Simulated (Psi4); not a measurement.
# One shape, several levels: AgF (SMILES [F][Ag])

Wanted: a comparison of 4 runs (HF/STO-3G, HF/3-21G, PBE0/def2-SVP, SCS-MP2/def2-SVPD) of AgF. 

Program for the calculation: Psi4 1.11.

5 further runs of the same task are left out: 1 that didn't finish, 4 set aside as unsound or not needed.

## 1. The molecule

The species is AgF (2 atoms), meant as a singlet with charge 0. As SMILES, `[F][Ag]`. The shape is that of a PBE0-D4/def2-TZVP optimisation.

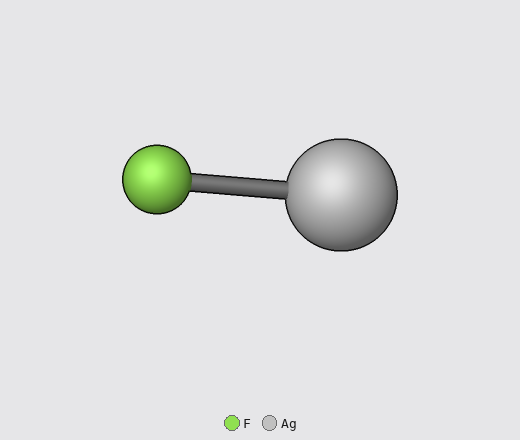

Viewed from a chosen angle; fluorine green, silver light grey.

## 2. A single-point energy at HF/STO-3G (run 1)

File calc.py:

```python
import psi4

psi4.set_memory('1600 MB')
psi4.set_num_threads(1)
psi4.core.set_output_file('psi4.out', False)

m = psi4.geometry("""
0 1
F      0.860000    -0.334300     0.425600
Ag    -0.830500     0.274100    -0.421500
units angstrom
symmetry c1
""")

options = {'basis': 'STO-3G', 'puream': True, 'e_convergence': 1e-09, 'd_convergence': 1e-08, 'scf_type': 'pk'}
psi4.set_options(options)

E, wfn = psi4.energy('hf', molecule=m, return_wfn=True)
psi4.oeprop(wfn, 'LOWDIN_CHARGES', 'WIBERG_LOWDIN_INDICES', 'QUADRUPOLE')
print('E =', round(E, 9))
```

Run with:

```console
$ python calc.py
```

psi4.out:

```text
[...]
  Running in c1 symmetry.
[...]
  Nuclear repulsion =  112.691048191577920
[...]
  Multiplicity = 1
[...]
  Nalpha       = 28
  Nbeta        = 28
[...]
    Number of basis functions: 32
[...]
   @RHF iter   1: -5244.27292342564942   -2.64253e+00   1.30153e-02 ADIIS/DIIS
[...]
   @RHF iter  14: -5244.50421121615182   -9.09495e-13   1.74630e-09 DIIS
[...]
  @RHF Final Energy: -5244.50421121615182
   => Energetics <=
    Nuclear Repulsion Energy =            112.6910481915779201
    One-Electron Energy =               -7489.5185836735208795
    Two-Electron Energy =                2132.3233242657911433
    Total Energy =                      -5244.5042112161518162
[...]
 Multipole Moments:
 ------------------------------------------------------------------------------------
     Multipole            Electronic (a.u.)      Nuclear  (a.u.)        Total (a.u.)
 ------------------------------------------------------------------------------------
 L = 1.  Multiply by 2.5417464519 to convert [e a0] to [Debye]
 Dipole X            :         -0.0000000           -0.0000000           -0.0000000
 Dipole Y            :          0.0000000           -0.0000000            0.0000000
 Dipole Z            :         -3.1587437            2.0637175           -1.0950262
 Magnitude           :                                                    1.0950262
 L = 2.  Multiply by 1.3450342976 to convert [e a0^2] to [Debye ang]
 Quadrupole XX       :        -17.8959907            0.0000000          -17.8959907
 Quadrupole XY       :         -0.0000000            0.0000000           -0.0000000
[...]
```

The script printed:

```text
E = -5244.504211216
```

It took 2.5 s on 1 thread of Intel Xeon Platinum 8259CL at 2.50GHz (Skylake/Cascade Lake), shared host; peak memory 0.18 GiB.

## 3. A single-point energy at HF/3-21G (run 2)

File job.json:

```json
{
 "schema_name": "qcschema_input",
 "schema_version": 1,
 "molecule": {
  "schema_name": "qcschema_molecule",
  "schema_version": 2,
  "symbols": ["F", "Ag"],
  "geometry": [1.62516447, -0.63173544, 0.80426744, -1.56941755, 0.51797393, -0.79651956],
  "molecular_charge": 0,
  "molecular_multiplicity": 1,
  "fix_symmetry": "c1"
 },
 "driver": "energy",
 "model": {
  "method": "scf",
  "basis": "3-21G"
 },
 "keywords": {
  "reference": "rhf",
  "puream": true,
  "e_convergence": 1e-09,
  "d_convergence": 1e-08,
  "scf_type": "pk",
  "scf_properties": ["QUADRUPOLE", "LOWDIN_CHARGES", "MULLIKEN_CHARGES"]
 }
}
```

Run with:

```console
$ psi4 --qcschema job.json -n 1 --memory 1600MB
```

stdout:

```text
[...]
  Running in c1 symmetry.
[...]
  Nuclear repulsion =  112.691048120722243
[...]
  Multiplicity = 1
[...]
  Nalpha       = 28
  Nbeta        = 28
[...]
    Number of basis functions: 45
[...]
   @RHF iter   1: -5271.49614190583452   -2.86065e+00   3.53210e-02 DIIS/ADIIS
[...]
   @RHF iter  12: -5272.38251108751228    3.63798e-12   4.47365e-09 DIIS
[...]
  @RHF Final Energy: -5272.38251108751228
   => Energetics <=
    Nuclear Repulsion Energy =            112.6910481207222432
    One-Electron Energy =               -7524.9351897148062562
    Two-Electron Energy =                2139.8616305065716006
    Total Energy =                      -5272.3825110875122846
[...]
 Multipole Moments:
 ------------------------------------------------------------------------------------
     Multipole            Electronic (a.u.)      Nuclear  (a.u.)        Total (a.u.)
 ------------------------------------------------------------------------------------
 L = 1.  Multiply by 2.5417464519 to convert [e a0] to [Debye]
 Dipole X            :         -0.0000000           -0.0000000           -0.0000000
 Dipole Y            :          0.0000000            0.0000000            0.0000000
 Dipole Z            :         -4.8110896            2.0637175           -2.7473721
 Magnitude           :                                                    2.7473721
 L = 2.  Multiply by 1.3450342976 to convert [e a0^2] to [Debye ang]
 Quadrupole XX       :        -16.4720694            0.0000000          -16.4720694
 Quadrupole XY       :          0.0000000           -0.0000000            0.0000000
[...]
```

The result, in JSON:

```text
{
 "driver": "energy",
 "model": {
  "method": "scf",
  "basis": "3-21G"
 },
 "success": true,
 "return_result": -5272.382511087512,
 "properties": {
  "calcinfo_nbasis": 45,
  "calcinfo_nmo": 45,
  "calcinfo_nalpha": 28,
  "calcinfo_nbeta": 28,
  "calcinfo_natom": 2,
  "nuclear_repulsion_energy": 112.69104812072224,
  "return_energy": -5272.382511087512,
  "scf_one_electron_energy": -7524.935189714806,
  "scf_two_electron_energy": 2139.8616305065716,
  "scf_dipole_moment": [-6.964952306867729e-13, 1.0516785575896225e-13, -2.7473721140750547],
  "scf_total_energy": -5272.382511087512,
  "scf_iterations": 12
 }
}
```

Wall time 2.1 s (1 thread of Intel Xeon Platinum 8259CL at 2.50GHz (Skylake/Cascade Lake), shared host); peak memory 0.19 GiB.

Run 3 isn't shown in full; the table further down has it.

## 4. A single-point energy at SCS-MP2/def2-SVPD (Cholesky decomposition, core potential) (run 4)

File calc.dat:

```
memory 1.6 GB

molecule {
  F
  Ag 1 1.986333
  symmetry c1
}

set globals {
  reference       rhf
  scf_type        cd
  num_frozen_docc 1
  mp2_type        df
  df_basis_mp2    def2-tzvp-ri
}

energy('scs-mp2/def2-SVPD')
print_variables()
```

Run with:

```console
$ psi4 -n 1 calc.dat calc.out
```

calc.out:

```text
[...]
    !!!  WARNING: ECP capability is in beta. Please check occupations closely.  !!!
[...]
  Running in c1 symmetry.
[...]
  Nuclear repulsion =   45.555958152318873
[...]
  Multiplicity = 1
[...]
  Nalpha       = 14
  Nbeta        = 14
[...]
    Number of basis functions: 57
[...]
   @RHF iter   1:  -245.33189590046396   -6.54606e-01   8.94095e-03 ADIIS/DIIS
[...]
   @RHF iter  12:  -245.44036460164801   -7.70228e-12   6.23297e-09 DIIS
[...]
  @RHF Final Energy:  -245.44036460164801
   => Energetics <=
    Nuclear Repulsion Energy =             45.5559581523188726
    One-Electron Energy =                -493.0885245328514657
    Two-Electron Energy =                 202.0922017788846006
    Total Energy =                       -245.4403646016480138
[...]
 Multipole Moments:
 ------------------------------------------------------------------------------------
     Multipole            Electronic (a.u.)      Nuclear  (a.u.)        Total (a.u.)
 ------------------------------------------------------------------------------------
 L = 1.  Multiply by 2.5417464519 to convert [e a0] to [Debye]
 Dipole X            :          0.0000001            0.0000000            0.0000001
 Dipole Y            :         -0.0000000            0.0000000           -0.0000000
 Dipole Z            :         20.7344689          -17.9231728            2.8112961
 Magnitude           :                                                    2.8112961
[...]
	SCS-MP2 Total Energy (a.u.)        :  -245.93755386947285
	SOS-MP2 Total Energy (a.u.)        :  -245.87792032555680
	SCSN-MP2 Total Energy (a.u.)       :  -245.75522971352461
[...]
	SOS-PI-MP2 Total Energy (a.u.)     :  -245.95084627954159
[...]
	MP2 Total Energy (a.u.)            :  -245.98389500332007
[...]
```

Wall time 3.6 s (1 thread of Intel Xeon Platinum 8259CL at 2.50GHz (Skylake/Cascade Lake), shared host); peak memory 0.25 GiB.

## 5. All runs side by side

| run | level | task | core potential | energy (Eh) | dipole moment (D) | HOMO energy (eV) | LUMO energy (eV) | wall time |
| --- | --- | --- | --- | --- | --- | --- | --- | --- |
| 1 | HF/STO-3G | energy | none | -5244.504211 | 2.78 | -6.11 | 3.90 | 2.5 s |
| 2 | HF/3-21G | energy | none | -5272.382511 | 6.98 | -9.98 | -0.18 | 2.1 s |
| 3 | PBE0/def2-SVP (core potential) | gradient | def2 | -246.594483 | 5.37 | -7.73 | -3.08 | 7.8 s |
| 4 | SCS-MP2/def2-SVPD (Cholesky decomposition, core potential) | energy | def2 | -245.937554 | – | -11.85 | -0.49 | 3.6 s |

## 6. Summary of results

```
                                         quantity          value
                              run 4: total energy  -245.93755 Eh
       run 4: HOMO energy (Hartree–Fock orbitals)      -11.85 eV
       run 4: LUMO energy (Hartree–Fock orbitals)       -0.49 eV
     run 4: HOMO–LUMO gap (Hartree–Fock orbitals)       11.35 eV
run 4: correlation energy (1 core orbital frozen)     -497.2 mEh
```

**Reading.** Over runs 1, 2, 3 the dipole moment (its size) runs from 2.78 D (HF/STO-3G) to 6.98 D (HF/3-21G). Over runs 1, 2, 3 the HOMO–LUMO gap runs from 4.65 eV (PBE0/def2-SVP) to 10.02 eV (HF/STO-3G). The two ends differ in method and basis and core potential. Some runs of one species differ in core potentials or relativity; totals across that change don't compare. In run 1 the basis is minimal, so the values are rough. In runs 1, 2 relativity is left out where basis or elements ask for it. All runs together took 16 s, the longest 7.8 s.
